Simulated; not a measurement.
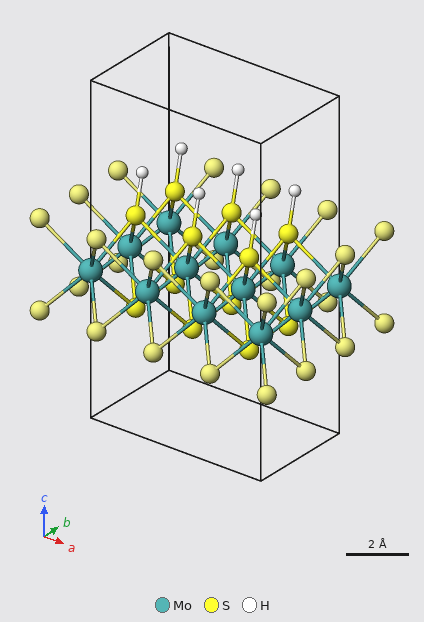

Figure 1. The input geometry (ball-and-stick view of the 3 × 2 repeat of the cell, with the vacuum cut short, seen slightly off an axis; neighbours outside the cell are drawn fainter). An atom can appear more than once, as a periodic image. Near neighbours in the periodic cell (some may lie outside the picture): Mo has 6 S at 2.40 Å; S has 1 H at 1.42 Å and 3 Mo at 2.40 Å; S has 3 Mo at 2.40 Å; H has 1 S at 1.42 Å.

**Geometry relaxation, with input and output: MoHS₂ (part 1 of 2)**

MoHS₂ (slab, 4 atoms in the cell), computed with DFT PBE+D3(BJ), scalar-relativistic, plane waves, PAW, PAW set soft_1, spin-polarised.

The input holds or restrains some coordinates. Forces given for the steps count only the free coordinates.

Output
```
Engine: dft, x86_64-unknown-linux-gnu
Pseudopotentials: kind: paw
Pseudopotential: Mo, paw, valence charge 14, recommended cutoff 420 eV (normal), [file]
Pseudopotential: S, paw, valence charge 6, recommended cutoff 420 eV (normal), [file]
Pseudopotential: H, paw, valence charge 1, recommended cutoff 420 eV (normal), [file]
Functional definition: PBE
  parameter kappa = 0.804
  parameter beta = 0.06672455060314922
  exchange = pbe_x(kappa = kappa, mu = beta*pi^2/3)
  correlation = pbe_c(beta = beta)
Crystal: 4 atoms, lattice volume = 160.543 Å³
Basis set: ecut = 420 eV, 3111 PW (Γ), exchange–correlation on 48×48×250 points (8 copies of the dense FFT grid, shifted against one another)
Bands: 18, of which v1, the nominal top of the filled ones, is band 14 counted from 1 (13 counted from 0)
Symmetry: 1 space group operations
k-points: 41 of 81 (time reversal used)
Non-local potential: Mo, projectors of the file, l = 0: 3, l = 1: 2, l = 2: 2, l = 3: 1
Non-local potential: S, projectors of the file, l = 0: 2, l = 1: 2, l = 2: 1
Non-local potential: H, projectors of the file, l = 0: 2, l = 1: 1
PAW form: soft (Blöchl's): semilocal exchange-correlation on the pseudo side does not see the compensation charge
PAW one-centre angular grid: Mo, 590 points (default); XC on 64 Gauss nodes
PAW one-centre angular grid: S, 110 points (default); XC on 64 Gauss nodes
PAW one-centre angular grid: H, 110 points (default); XC on 64 Gauss nodes
Initial density: superposition of atomic densities (neutral atoms: chi_scale 0, normalization atom)
Starting moments: Σ|m| = 1 μB on 1 of 4 sites
Initial wavefunctions: pseudopotential atomic-orbital guess
Functional: x = pbe(κ = 0.804, μ = 0.2195149727645171), c = pbe(β = 0.06672455060314922)
SCF iter   1: F=—  HF=-6778.702455 eV  |F-HF|=—  |Δ(HF+E_count)|=         —  Δρ=2.86e-2 (↑2.38e-2 ↓2.86e-2)  dr2=5.59e0  dr2_m=1.69e-1  M=0.543 μB ∫|m|=0.613 μB  β_m=0.30  ethr=3.10e-3  p=0.000 e·Å  D=4.45e-6 V/Å  ΔV_dip=-0.00 eV  dr2_dipole=2.44e-1  V_vac-E_F(+/−)=4.68/4.68 eV  ⟨swp⟩=11.9  Hψ=12338  notcnv=0
efield: sawtooth ramp at fractional position 0.8143 (placed from the atoms, in the widest stretch of the axis that holds none; the zero of the levels goes with the place), width 0.0400; the density the first Hamiltonian is built on has a dipole p = 0.000 e·Å; the dipole correction subtracts the counter field D = 4.45e-6 V/Å, which shifts the + side's vacuum level by -0.00 eV against the − side's; the planar-averaged density in the ramp window peaks in size at 3.1e-6 e/Å³
preconditioner: auto → LDOS  [metal: Δε(μ)=0.023 eV  Ē_g=9.340 eV  σ=0.050 eV  W_gap=0.24  n_scr=12 (ndim 8)  ℏωp=12.8 eV  f_vac=0.599  D(μ)=2.87/eV (n_scr^D=10)]
spin=Collinear: LDOS preconditioning applied to the charge; magnetization (m = ρ↑ − ρ↓) channel mixes plain (no charge-response kernel on spin).
SCF iter   2: F=—  HF=-6778.177591 eV  |F-HF|=—  |Δ(HF+E_count)|=   5.25e-1  Δρ=2.05e-2 (↑1.61e-2 ↓2.05e-2)  dr2=2.55e0  dr2_m=1.21e-1  M=0.444 μB ∫|m|=0.505 μB  β_m=0.30  ethr=3.10e-3  p=0.005 e·Å  D=5.37e-3 V/Å  ΔV_dip=-0.10 eV  dr2_dipole=1.28e-1  V_vac-E_F(+/−)=4.48/4.58 eV  ⟨swp⟩=2.8  Hψ=3270  notcnv=0  defer=28  κ⁻¹=1.0e0(r=1)
SCF iter   3: F=—  HF=-6777.844783 eV  |F-HF|=—  |Δ(HF+E_count)|=   3.33e-1  Δρ=1.08e-2 (↑8.51e-3 ↓1.08e-2)  dr2=2.75e-1  dr2_m=8.22e-2  M=0.388 μB ∫|m|=0.441 μB  β_m=0.30  ethr=3.10e-3  p=0.024 e·Å  D=2.76e-2 V/Å  ΔV_dip=-0.51 eV  dr2_dipole=1.17e-2  V_vac-E_F(+/−)=4.00/4.52 eV  ⟨swp⟩=3.5  Hψ=3059  notcnv=0  defer=28  κ⁻¹=1.4e-2(r=2)
SCF iter   4: F=—  HF=-6777.886702 eV  |F-HF|=—  |Δ(HF+E_count)|=   4.19e-2  Δρ=7.06e-3 (↑5.94e-3 ↓7.06e-3)  dr2=4.49e-2  dr2_m=5.32e-2  M=0.328 μB ∫|m|=0.376 μB  β_m=0.30  ethr=1.02e-3  p=0.045 e·Å  D=5.10e-2 V/Å  ΔV_dip=-0.95 eV  dr2_dipole=5.37e-4  V_vac-E_F(+/−)=3.69/4.64 eV  ⟨swp⟩=2.8  Hψ=3113  notcnv=0  defer=25  κ⁻¹=2.1e-3(r=3)
SCF iter   5: F=—  HF=-6777.931136 eV  |F-HF|=—  |Δ(HF+E_count)|=   4.44e-2  Δρ=5.30e-3 (↑4.88e-3 ↓5.30e-3)  dr2=1.52e-2  dr2_m=3.46e-2  M=0.278 μB ∫|m|=0.322 μB  β_m=0.30  ethr=1.66e-4  p=0.056 e·Å  D=6.34e-2 V/Å  ΔV_dip=-1.18 eV  dr2_dipole=4.94e-4  V_vac-E_F(+/−)=3.52/4.70 eV  ⟨swp⟩=2.3  Hψ=2465  notcnv=0  defer=26  κ⁻¹=2.7e-4(r=4)
SCF iter   6: F=—  HF=-6777.961703 eV  |F-HF|=—  |Δ(HF+E_count)|=   3.06e-2  Δρ=4.23e-3 (↑3.68e-3 ↓4.23e-3)  dr2=6.03e-3  dr2_m=2.24e-2  M=0.240 μB ∫|m|=0.281 μB  β_m=0.30  ethr=5.65e-5  p=0.066 e·Å  D=7.42e-2 V/Å  ΔV_dip=-1.38 eV  dr2_dipole=1.41e-4  V_vac-E_F(+/−)=3.39/4.77 eV  ⟨swp⟩=2.0  Hψ=2492  notcnv=0  defer=25  κ⁻¹=2.9e-5(r=5)
SCF iter   7: F=—  HF=-6777.978451 eV  |F-HF|=—  |Δ(HF+E_count)|=   1.67e-2  Δρ=3.25e-3 (↑3.07e-3 ↓3.25e-3)  dr2=1.71e-3  dr2_m=1.45e-2  M=0.216 μB ∫|m|=0.252 μB  β_m=0.30  ethr=2.23e-5  p=0.070 e·Å  D=7.90e-2 V/Å  ΔV_dip=-1.47 eV  dr2_dipole=4.44e-4  V_vac-E_F(+/−)=3.32/4.79 eV  ⟨swp⟩=2.0  Hψ=2353  notcnv=0  defer=25  κ⁻¹=1.4e-5(r=6)
SCF iter   8: F=—  HF=-6777.989549 eV  |F-HF|=—  |Δ(HF+E_count)|=   1.11e-2  Δρ=2.63e-3 (↑2.41e-3 ↓2.63e-3)  dr2=5.47e-4  dr2_m=9.31e-3  M=0.197 μB ∫|m|=0.230 μB  β_m=0.75  ethr=6.32e-6  p=0.070 e·Å  D=7.85e-2 V/Å  ΔV_dip=-1.46 eV  dr2_dipole=7.78e-5  V_vac-E_F(+/−)=3.33/4.79 eV  ⟨swp⟩=2.1  Hψ=2347  notcnv=0  defer=25
Mixer restart at iter 8: flushing history
spin-set hold released at iteration 8 (site moments contracting): the magnetisation degrees of freedom join the quasi-Newton model from the next iteration; the mixer history was flushed
SCF iter   9: F=—  HF=-6778.004067 eV  |F-HF|=—  |Δ(HF+E_count)|=   1.45e-2  Δρ=1.46e-3 (↑1.30e-3 ↓1.46e-3)  dr2=4.46e-4  dr2_m=2.75e-3  M=0.151 μB ∫|m|=0.175 μB  β_m=0.47  ethr=2.03e-6  p=0.069 e·Å  D=7.83e-2 V/Å  ΔV_dip=-1.46 eV  dr2_dipole=4.10e-5  V_vac-E_F(+/−)=3.34/4.80 eV  ⟨swp⟩=3.2  Hψ=3157  notcnv=0  defer=25
density mixer auto → msr1: a metal under ldos (density of states about μ 0.95 of a free-electron gas's, 12 screened modes)
SCF iter  10: F=—  HF=-6778.011505 eV  |F-HF|=—  |Δ(HF+E_count)|=   7.44e-3  Δρ=6.36e-4 (↑6.36e-4 ↓5.69e-4)  dr2=1.52e-4  dr2_m=5.07e-4  M=0.069 μB ∫|m|=0.085 μB  β_m=0.74  ethr=1.65e-6  p=0.069 e·Å  D=7.82e-2 V/Å  ΔV_dip=-1.46 eV  dr2_dipole=4.46e-6  V_vac-E_F(+/−)=3.34/4.80 eV  ⟨swp⟩=3.5  Hψ=4053  notcnv=0  defer=24
SCF iter  11: F=—  HF=-6778.012708 eV  |F-HF|=—  |Δ(HF+E_count)|=   1.20e-3  Δρ=3.95e-4 (↑3.95e-4 ↓3.80e-4)  dr2=1.64e-5  dr2_m=2.18e-4  M=0.046 μB ∫|m|=0.057 μB  β_m=0.87  ethr=5.63e-7  p=0.070 e·Å  D=7.84e-2 V/Å  ΔV_dip=-1.46 eV  dr2_dipole=2.34e-9  V_vac-E_F(+/−)=3.35/4.81 eV  ⟨swp⟩=2.8  Hψ=2999  notcnv=0  defer=21
SCF iter  12: F=—  HF=-6778.013372 eV  |F-HF|=—  |Δ(HF+E_count)|=   6.63e-4  Δρ=1.43e-4 (↑1.43e-4 ↓1.18e-4)  dr2=2.42e-5  dr2_m=2.30e-5  M=0.012 μB ∫|m|=0.016 μB  β_m=0.93  ethr=5.79e-8  p=0.069 e·Å  D=7.78e-2 V/Å  ΔV_dip=-1.45 eV  dr2_dipole=5.95e-6  V_vac-E_F(+/−)=3.36/4.81 eV  ⟨swp⟩=22.5  Hψ=19450  notcnv=0
SCF iter  13: F=—  HF=-6778.013409 eV  |F-HF|=—  |Δ(HF+E_count)|=   3.73e-5  Δρ=6.50e-5 (↑5.26e-5 ↓6.50e-5)  dr2=6.88e-6  dr2_m=4.39e-6  M=0.005 μB ∫|m|=0.007 μB  β_m=0.96  ethr=5.79e-8  p=0.069 e·Å  D=7.79e-2 V/Å  ΔV_dip=-1.45 eV  dr2_dipole=3.46e-8  V_vac-E_F(+/−)=3.36/4.81 eV  ⟨swp⟩=13.1  Hψ=15086  notcnv=0
SCF iter  14: F=—  HF=-6778.013416 eV  |F-HF|=—  |Δ(HF+E_count)|=   6.77e-6  Δρ=2.74e-5 (↑2.74e-5 ↓2.06e-5)  dr2=3.23e-6  dr2_m=6.41e-7  M=0.002 μB ∫|m|=0.003 μB  β_m=0.92  ethr=2.55e-8  p=0.069 e·Å  D=7.78e-2 V/Å  ΔV_dip=-1.45 eV  dr2_dipole=1.13e-6  V_vac-E_F(+/−)=3.36/4.81 eV  ⟨swp⟩=14.8  Hψ=14292  notcnv=0
SCF iter  15: F=—  HF=-6778.013416 eV  |F-HF|=—  |Δ(HF+E_count)|=   5.14e-7  Δρ=1.59e-5 (↑1.59e-5 ↓1.38e-5)  dr2=9.03e-7  dr2_m=2.25e-7  M=0.001 μB ∫|m|=0.002 μB  β_m=0.80  ethr=1.20e-8  p=0.069 e·Å  D=7.79e-2 V/Å  ΔV_dip=-1.45 eV  dr2_dipole=2.02e-7  V_vac-E_F(+/−)=3.36/4.81 eV  ⟨swp⟩=12.7  Hψ=12824  notcnv=0
SCF iter  16: F=—  HF=-6778.013416 eV  |F-HF|=—  |Δ(HF+E_count)|=   1.54e-7  Δρ=1.04e-5 (↑1.04e-5 ↓8.25e-6)  dr2=4.09e-7  dr2_m=1.02e-7  M=0.001 μB ∫|m|=0.001 μB  β_m=0.72  ethr=3.34e-9  p=0.069 e·Å  D=7.79e-2 V/Å  ΔV_dip=-1.45 eV  dr2_dipole=1.31e-7  V_vac-E_F(+/−)=3.36/4.81 eV  ⟨swp⟩=11.3  Hψ=11308  notcnv=0
SCF iter  17: F=—  HF=-6778.013417 eV  |F-HF|=—  |Δ(HF+E_count)|=   2.07e-7  Δρ=2.42e-6 (↑2.42e-6 ↓1.94e-6)  dr2=2.06e-8  dr2_m=4.60e-9  M=0.000 μB ∫|m|=0.000 μB  β_m=0.75  ethr=1.52e-9  p=0.069 e·Å  D=7.80e-2 V/Å  ΔV_dip=-1.45 eV  dr2_dipole=1.07e-9  V_vac-E_F(+/−)=3.36/4.81 eV  ⟨swp⟩=12.5  Hψ=12733  notcnv=0
SCF iter  18: F=-6778.013417 eV  HF=-6778.013417 eV  |F-HF|=2.73e-10  |Δ(HF+E_count)|=   2.32e-8  Δρ=8.56e-7 (↑7.85e-7 ↓8.56e-7)  dr2=3.62e-9  dr2_m=6.88e-10  M=0.000 μB ∫|m|=0.000 μB  ethr=7.65e-11  p=0.069 e·Å  D=7.80e-2 V/Å  ΔV_dip=-1.45 eV  dr2_dipole=7.00e-10  V_vac-E_F(+/−)=3.36/4.81 eV  ⟨swp⟩=10.1  Hψ=10102  notcnv=0
WARN: the starting moments were not kept: the SCF closed with an absolute magnetisation of 3.2e-5 μB, where they sum to 1 μB in size (1 site). That is at most 0.1 of that sum. Measured as dr2_m measures the in/out step, that magnetisation stands 1.1e-10 eV from none, at or under the dr2_threshold of 1.6e-5 eV: it is no larger than a step whose dr2_m would equal this threshold. The system may hold no moment; this SCF shows only that its start led to no more than that. To try another start: raise the starting moments (crystal.atoms[].spin, magnetization.per_species, magnetization.initial_magnetization, or on a non-collinear deck that types none of these the spinor_matrix: blocks that start its atoms; where the total moment is fixed, keep their sum and leave initial_magnetization as it is; typed ones take the place of any that the run laid by itself, positive ones on a crystal's lanthanoids without a Hubbard term where scf.initial_density.shell_occupations: [] is typed) or, if the notice of its spin-set hold's release reads "site moments contracting" or "site moments show no strong build", lengthen the hold (scf.mixing.spin_hold: { on: { confirm: 4 } }). Each may lead to a state that holds a moment. A second SCF, from the converged charge density, with the starting moments and any scf.initial_density.shell_occupations laid on it anew, would have followed, and was not run: the deck does not ask for one (magnetization.retry_lost_moments is false, the default). To let it run, set magnetization.retry_lost_moments: true and run the deck again, where that key's refused combinations let it; where memory then withholds it, that run's warning says so.
SCF 1 converged in 18 iterations: F = -6778.013417 eV  dr2 = 3.62e-9
  greatest PAW one-centre occupation: 0.999 electrons in one spin orbital (limit 2), on the Mo atom at site 0 (counted from 0), in its partial waves of l = 0
relax step   1: F+E_penalty+E_count = -6778.01341660 eV  Δ(F+E_penalty+E_count) = +0.000e0 eV  max|allowed force component| = 8.030e-2 eV/Å  Δτ_max = 0.0000 Å  (18 SCF iters, dr2 threshold 1.56e-5 eV, accepted)
Initial density: handed on by an earlier stage of this run
Starting moments: Σ|m| = 1 μB on 1 of 4 sites; this step starts from the density that it was given
Initial wavefunctions: those handed on with the density
iter 1 solved again at ethr=1.10e-7 eV; its pass at ethr=3.10e-3 eV (dr2=2.98e-5 eV) is discarded
SCF iter   1: F=—  HF=-6778.013571 eV  |F-HF|=—  |Δ(HF+E_count)|=         —  Δρ=1.52e-4 (↑7.11e-5 ↓1.52e-4)  dr2=2.91e-5  dr2_m=1.40e-5  M=0.002 μB ∫|m|=0.002 μB  β_m=0.30  ethr=1.10e-7  p=0.069 e·Å  D=7.80e-2 V/Å  ΔV_dip=-1.45 eV  dr2_dipole=4.57e-6  V_vac-E_F(+/−)=3.36/4.82 eV  ⟨swp⟩=2.0  Hψ=5580  notcnv=0  defer=7
efield: sawtooth ramp at fractional position 0.8143 (handed on by an earlier solve), width 0.0400; the density the first Hamiltonian is built on has a dipole p = 0.069 e·Å; the dipole correction subtracts the counter field D = 7.80e-2 V/Å, which shifts the + side's vacuum level by -1.45 eV against the − side's; the planar-averaged density in the ramp window peaks in size at 3.7e-6 e/Å³
preconditioner: auto → LDOS  [metal: Δε(μ)=0.002 eV  Ē_g=8.546 eV  σ=0.050 eV  W_gap=0.02  n_scr=12 (ndim 8)  ℏωp=12.8 eV  f_vac=0.609  D(μ)=1.74/eV (n_scr^D=8)]
spin=Collinear: LDOS preconditioning applied to the charge; magnetization (m = ρ↑ − ρ↓) channel mixes plain (no charge-response kernel on spin).
SCF iter   2: F=—  HF=-6778.013584 eV  |F-HF|=—  |Δ(HF+E_count)|=   1.29e-5  Δρ=1.09e-4 (↑5.20e-5 ↓1.09e-4)  dr2=1.80e-5  dr2_m=7.54e-6  M=0.001 μB ∫|m|=0.002 μB  β_m=0.65  ethr=1.08e-7  p=0.069 e·Å  D=7.79e-2 V/Å  ΔV_dip=-1.45 eV  dr2_dipole=3.57e-6  V_vac-E_F(+/−)=3.36/4.82 eV  ⟨swp⟩=1.5  Hψ=1560  notcnv=0  defer=7
density mixer auto → msr1: a metal under ldos (density of states about μ 0.96 of a free-electron gas's, 12 screened modes)
SCF iter   3: F=—  HF=-6778.013601 eV  |F-HF|=—  |Δ(HF+E_count)|=   1.65e-5  Δρ=1.44e-5 (↑1.34e-5 ↓1.44e-5)  dr2=3.04e-6  dr2_m=1.50e-7  M=0.001 μB ∫|m|=0.001 μB  β_m=0.82  ethr=6.67e-8  p=0.069 e·Å  D=7.76e-2 V/Å  ΔV_dip=-1.45 eV  dr2_dipole=7.96e-7  V_vac-E_F(+/−)=3.37/4.81 eV  ⟨swp⟩=2.0  Hψ=2208  notcnv=0  defer=7
SCF iter   4: F=—  HF=-6778.013601 eV  |F-HF|=—  |Δ(HF+E_count)|=   3.99e-7  Δρ=7.77e-6 (↑7.77e-6 ↓7.31e-6)  dr2=3.02e-7  dr2_m=3.15e-8  M=0.000 μB ∫|m|=0.000 μB  β_m=0.80  ethr=1.13e-8  p=0.069 e·Å  D=7.75e-2 V/Å  ΔV_dip=-1.44 eV  dr2_dipole=1.36e-9  V_vac-E_F(+/−)=3.37/4.81 eV  ⟨swp⟩=2.0  Hψ=2128  notcnv=0  defer=7
SCF iter   5: F=—  HF=-6778.013601 eV  |F-HF|=—  |Δ(HF+E_count)|=   1.51e-8  Δρ=3.97e-6 (↑3.13e-6 ↓3.97e-6)  dr2=1.01e-7  dr2_m=1.29e-8  M=0.000 μB ∫|m|=0.000 μB  β_m=0.89  ethr=3.70e-10  p=0.069 e·Å  D=7.75e-2 V/Å  ΔV_dip=-1.44 eV  dr2_dipole=3.42e-8  V_vac-E_F(+/−)=3.37/4.81 eV  ⟨swp⟩=13.9  Hψ=12472  notcnv=0
iter 6 did not close the SCF: its close was put off for a magnetic moment that had not settled (scf_convergence_deferred on its scf_iter line)
SCF iter   6: F=-6778.013601 eV  HF=-6778.013601 eV  |F-HF|=2.94e-8  |Δ(HF+E_count)|=   4.57e-8  Δρ=2.21e-6 (↑2.21e-6 ↓1.81e-6)  dr2=4.46e-8  dr2_m=1.93e-9  M=0.000 μB ∫|m|=0.000 μB  β_m=0.78  ethr=3.70e-10  p=0.069 e·Å  D=7.75e-2 V/Å  ΔV_dip=-1.44 eV  dr2_dipole=8.87e-12  V_vac-E_F(+/−)=3.37/4.81 eV  ⟨swp⟩=10.4  Hψ=10505  notcnv=0
iter 7 did not close the SCF: its close was put off for a magnetic moment that had not settled (scf_convergence_deferred on its scf_iter line)
SCF iter   7: F=-6778.013601 eV  HF=-6778.013601 eV  |F-HF|=1.86e-10  |Δ(HF+E_count)|=   4.03e-9  Δρ=6.36e-7 (↑6.36e-7 ↓6.12e-7)  dr2=6.40e-10  dr2_m=4.63e-10  M=0.000 μB ∫|m|=0.000 μB  β_m=0.85  ethr=1.65e-10  p=0.069 e·Å  D=7.75e-2 V/Å  ΔV_dip=-1.44 eV  dr2_dipole=1.59e-11  V_vac-E_F(+/−)=3.37/4.81 eV  ⟨swp⟩=7.6  Hψ=10009  notcnv=0
iter 8 did not close the SCF: its close was put off for a magnetic moment that had not settled (scf_convergence_deferred on its scf_iter line)
SCF iter   8: F=-6778.013601 eV  HF=-6778.013601 eV  |F-HF|=2.73e-12  |Δ(HF+E_count)|=  8.37e-10  Δρ=2.86e-7 (↑2.86e-7 ↓2.52e-7)  dr2=1.15e-10  dr2_m=8.16e-11  M=0.000 μB ∫|m|=0.000 μB  β_m=0.87  ethr=2.37e-12  p=0.069 e·Å  D=7.75e-2 V/Å  ΔV_dip=-1.44 eV  dr2_dipole=2.77e-12  V_vac-E_F(+/−)=3.37/4.81 eV  ⟨swp⟩=6.3  Hψ=9096  notcnv=0
SCF iter   9: F=-6778.013601 eV  HF=-6778.013601 eV  |F-HF|=4.55e-12  |Δ(HF+E_count)|=  1.06e-10  Δρ=9.72e-8 (↑8.49e-8 ↓9.72e-8)  dr2=2.02e-11  dr2_m=9.02e-12  M=0.000 μB ∫|m|=0.000 μB  ethr=1.00e-12  p=0.069 e·Å  D=7.75e-2 V/Å  ΔV_dip=-1.44 eV  dr2_dipole=2.61e-12  V_vac-E_F(+/−)=3.37/4.81 eV  ⟨swp⟩=6.0  Hψ=8473  notcnv=0
the starting moments were not kept: the SCF closed with an absolute magnetisation of 1.0e-5 μB, where they sum to 1 μB in size (1 site). That is at most 0.1 of that sum. Measured as dr2_m measures the in/out step, that magnetisation stands 1.6e-11 eV from none, at or under the dr2_threshold of 1.0e-7 eV: it is no larger than a step whose dr2_m would equal this threshold.
SCF 2 converged in 9 iterations: F = -6778.013601 eV  dr2 = 2.02e-11
relax step   2: F+E_penalty+E_count = -6778.01360112 eV  Δ(F+E_penalty+E_count) = -1.845e-4 eV  max|allowed force component| = 4.567e-2 eV/Å  Δτ_max = 0.0029 Å  (9 SCF iters, accepted)
```

Run time: a run of the PBE+D3(BJ) relaxation behind this (4 atoms in its input) took 4.5 min on one thread of Arm Neoverse N1, with a peak memory of 0.51 GiB. The command was `dft run input.yaml --threads 1 --pin off --max-ram 3072MiB --backend cpu --events-out ev --progress --plain --runs-dir out`. The host was shared with other jobs. The program was a development build.
